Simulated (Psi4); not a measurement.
**GeH3S (SMILES [S][GeH3]) at UHF/cc-pVTZ (density fitting, sweep point 3)**

We compute the energy of GeH3S. Input form: a Python script.

Program for the calculation: Psi4 1.11.

## (1) Starting point

GeH3S: 5 atoms, total charge 0, spin state doublet. SMILES: `[S][GeH3]`. The shape is that of a PBE0-D4/def2-TZVP optimisation.

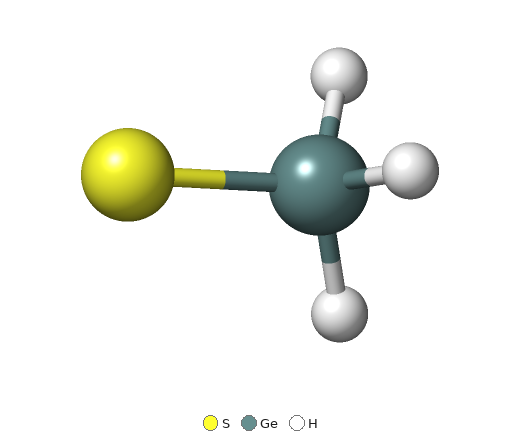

The structure, seen from a chosen angle (sulfur yellow, germanium teal, hydrogen white).

## (2) A single-point energy at UHF/cc-pVTZ (density fitting, sweep point 3)

Contents of geh3s.py:

```python
import psi4

psi4.set_memory('1600 MB')
psi4.set_num_threads(1)
psi4.set_output_file('output.dat', False)

molecule = psi4.geometry("""
0 2
S      1.402000    -0.324400     1.480500
Ge    -0.107800     0.003300    -0.099700
H     -1.018500     1.187500     0.257300
H      0.717800     0.325900    -1.356400
H     -0.943600    -1.265900    -0.323200
units angstrom
symmetry c1
""")

psi4.set_options({
    'basis': 'cc-pVTZ',
    'reference': 'uhf',
    'scf_type': 'df',
    'scf_initial_accelerator': 'none',
})

e_tot, wfn = psi4.energy('hf', return_wfn=True)
print(f'hf energy: {e_tot:.10f} Eh')
```

Command:

```sh
$ python geh3s.py
```

output.dat:

```text
Psi4 1.11 release

   => Loading Basis Set <=

    Name: CC-PVTZ
    Role: ORBITAL
    Keyword: BASIS

         ---------------------------------------------------------
                                   SCF
                              UHF Reference
                        1 Threads,   1525 MiB Core
         ---------------------------------------------------------

  ==> Geometry <==

    Molecular point group: c1
    Full point group: C1

    Geometry (in Angstrom), charge = 0, multiplicity = 2:

       Center              X                  Y                   Z               Mass
    ------------   -----------------  -----------------  -----------------  -----------------
         S            1.075125459358    -0.233703521615     1.126731735760    31.972071174400
         GE          -0.434674540642     0.093996478385    -0.453468264240    73.921177761000
         H           -1.345374540642     1.278196478385    -0.096468264240     1.007825032230
         H            0.390925459358     0.416596478385    -1.710168264240     1.007825032230
         H           -1.270474540642    -1.175203521615    -0.676968264240     1.007825032230

  Running in c1 symmetry.

[... 84 lines left out ...]
   @DF-UHF iter SAD: -2470.42756084301936   -2.47043e+03   0.00000e+00
[... 1 line left out ...]
   @DF-UHF iter   2: -2474.24217063043579   -6.43897e-01   1.31292e-02 DIIS
[... 1 line left out ...]
   @DF-UHF iter   4: -2474.69432465767841   -5.28201e-03   1.84390e-04 DIIS
[... 1 line left out ...]
   @DF-UHF iter   6: -2474.69502756697784   -5.62609e-05   1.75897e-05 DIIS
[... 1 line left out ...]
   @DF-UHF iter   8: -2474.69503788288785   -1.61251e-06   2.90527e-06 DIIS
[... 1 line left out ...]
   @DF-UHF iter  10: -2474.69503824495587   -5.23119e-08   3.96151e-07 DIIS
[... 4 lines left out ...]
   @Spin Contamination Metric:   1.245855722E-02
[... 1 line left out ...]
   @S^2 Observed:                7.624585572E-01
[... 1 line left out ...]
   @S   Observed:                5.000000000E-01
[... 38 lines left out ...]
    Final Occupation by Irrep:
              A
    DOCC [    25 ]
    SOCC [     1 ]
    NA   [    26 ]
    NB   [    25 ]

  @DF-UHF Final Energy: -2474.69503824495587

   => Energetics <=

    Nuclear Repulsion Energy =            164.5744073843030151
    One-Electron Energy =               -3775.0982062553812284
    Two-Electron Energy =                1135.8287606261224028
    Total Energy =                      -2474.6950382449558674

  UHF NO Occupations:
  HONO-2 :   24  A 1.9995225
  HONO-1 :   25  A 1.9948376
  HONO-0 :   26  A 1.0000000
  LUNO+0 :   27  A 0.0051624
  LUNO+1 :   28  A 0.0004775
  LUNO+2 :   29  A 0.0003307
  LUNO+3 :   30  A 0.0002549

Computation Completed

Properties will be evaluated at   0.000000,   0.000000,   0.000000 [a0]

Properties computed using the SCF density matrix

 Multipole Moments:

 ------------------------------------------------------------------------------------
     Multipole            Electronic (a.u.)      Nuclear  (a.u.)        Total (a.u.)
 ------------------------------------------------------------------------------------

 L = 1.  Multiply by 2.5417464519 to convert [e a0] to [Debye]
 Dipole X            :         -2.4192378            2.0172797           -0.4019581
 Dipole Y            :          0.4777355           -0.4002054            0.0775301
 Dipole Z            :         -2.3318950            1.9523111           -0.3795840
 Magnitude           :                                                    0.5582699

 ------------------------------------------------------------------------------------

	total time  =          3 seconds =       0.05 minutes
```

Standard output:

```text
hf energy: -2474.6950382450 Eh
```

Run time: 4.2 s. Hardware: 1 thread of AMD EPYC 9R45 (Zen 5), shared host; peak memory 0.63 GiB.

## (3) Outcome

Level: UHF/cc-pVTZ (density fitting, sweep point 3).

| quantity | value |
| --- | --- |
| total energy | -2474.69504 Eh |
| dipole moment | 1.42 D |
| HOMO energy (highest over α and β) | -10.02 eV |
| LUMO energy (lowest over α and β) | 0.11 eV |
| ⟨S²⟩ | 0.762 |
